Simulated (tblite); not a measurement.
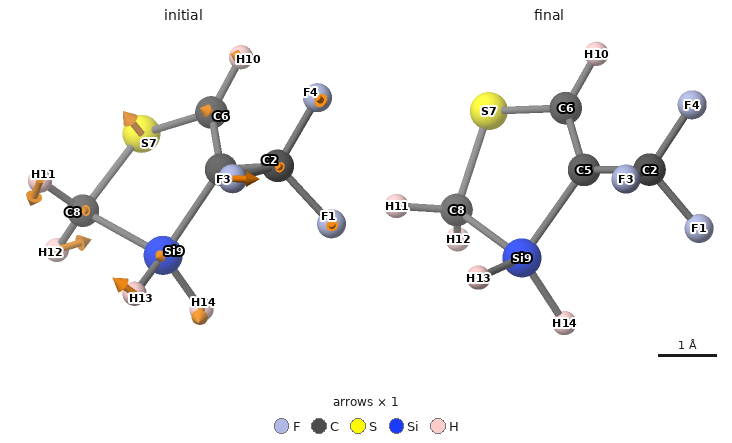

The structure of C$_{4}$H$_{5}$F$_{3}$SSi before (left) and after (right) a relaxation, at one scale. The orange arrows give the displacements, at their true length.

The picture is a ball-and-stick view, seen from a free direction.

The calculation used tblite, GFN2-xTB geometry optimisation, gas phase. 

**Summarise the run.**

H12 moves most after the best rigid fit: 0.73 Å. By element the largest moves are H 0.73 Å, S 0.60 Å, F 0.47 Å, C 0.26 Å, Si 0.22 Å. Near-neighbour distances that change, for instance: C6–S7 1.786 → 1.719 Å, C5–Si9 1.823 → 1.875 Å, C8–Si9 1.871 → 1.921 Å, C2–F3 1.400 → 1.352 Å. Bond angles that change, for instance: S7–C8–Si9 96.4° → 109.7°, C5–C6–S7 112.6° → 120.7°, F3–C2–C5 104.1° → 112.1°. Among other motions, torsion angles change about C8–Si9 by about 35°, S7–C8 by about 35°, C5–Si9 by about 25°. Over 63 geometry steps the energy falls by 17.3 kcal/mol. Cost: 0.79 s on 1 thread of Arm Neoverse N1 (shared host).
